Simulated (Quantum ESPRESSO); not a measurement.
# Zone-centre vibrations of CdH₂

CdH₂ in the trigonal space group P3̄m1; a = 3.170 Å and c = 5.156 Å. Zone-centre modes computed with PBE in Quantum ESPRESSO (a plane-wave cutoff of 816 eV and 9 × 9 × 4 k-points), at the computed lattice constants. Each line is drawn with a width of 12 cm⁻¹, chosen for the plot; the lines are those of transverse modes, and the longitudinal ones of polar modes lie higher.

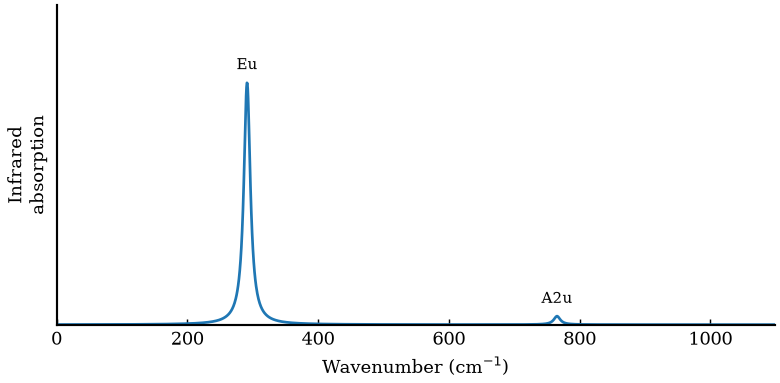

Of the 9 modes at the zone centre three are acoustic. The other 6 lie at four frequencies. In the infrared spectrum the Eu mode at 291.4 cm⁻¹ stands out.

| frequency (cm⁻¹) | modes | symmetry | infrared (strongest = 100) |
| --- | --- | --- | --- |
| 291.4 | 2 | Eu | 100 |
| 765.4 | 1 | A2u | 3.5 |
| 822.7 | 2 | Eg | 0 |
| 962.6 | 1 | A1g | 0 |

This is a hypothetical crystal: its structure was drawn up for calculations, not measured. Its layers are held together partly by dispersion forces, which PBE leaves out, so spacings and soft modes between them are uncertain.

Measured cost of this study's runs, whether or not they are used above (PBE, CdH2, 3 atoms, k-mesh 9×9×4, cutoff 60 Ry), on shared hosts:

| program | run | hardware | wall time |
| --- | --- | --- | --- |
| Quantum ESPRESSO's pw.x | SCF | 4 MPI ranks of Arm Neoverse V1 | 6.5 s |
| Quantum ESPRESSO's ph.x | phonons by linear response | 4 MPI ranks of Arm Neoverse V1 | 2.5 min |
| Quantum ESPRESSO's dynmat.x | zone-centre modes, IR and Raman | 1 thread of Arm Neoverse V1 | 0.46 s |

Each time is that of one step. Some steps read the files of earlier runs, which need not all be listed here.

[This study's Quantum ESPRESSO runs used version 7.5.]
